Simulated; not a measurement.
# States layer by layer in WGe₂As₄ monolayer

The density of states of WGe₂As₄ monolayer, projected onto the atoms of each layer (PBE-D3(BJ), 12 × 12 k-points in the plane). Symbols along the top name the layers, the dashed line is the valence edge. The brightest or darkest 1 % of values share one colour.

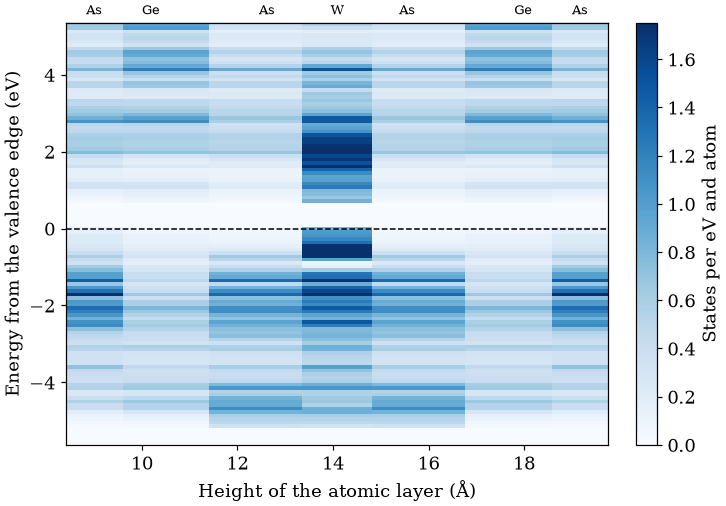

On this mesh of k-points the gap is 0.62 eV, and no layer has states in it. In the top 1 eV of the valence band the W layer at 14.1 Å has the most states per atom (1.32 per eV), in the lowest 1 eV of the conduction band the W layer at 14.1 Å (0.90). Spin–orbit coupling is left out. Whether such a sheet can be made isn't tested here.

Unless a measurement is named, the values are calculated.

Cost of the run (SCF, bands and DOS, PBE-D3(BJ), Ge2As4W, 7 atoms, k-mesh 12×12×1, cutoff 420 eV): 29 s of wall time on 4 threads of Arm Neoverse V2, shared host.
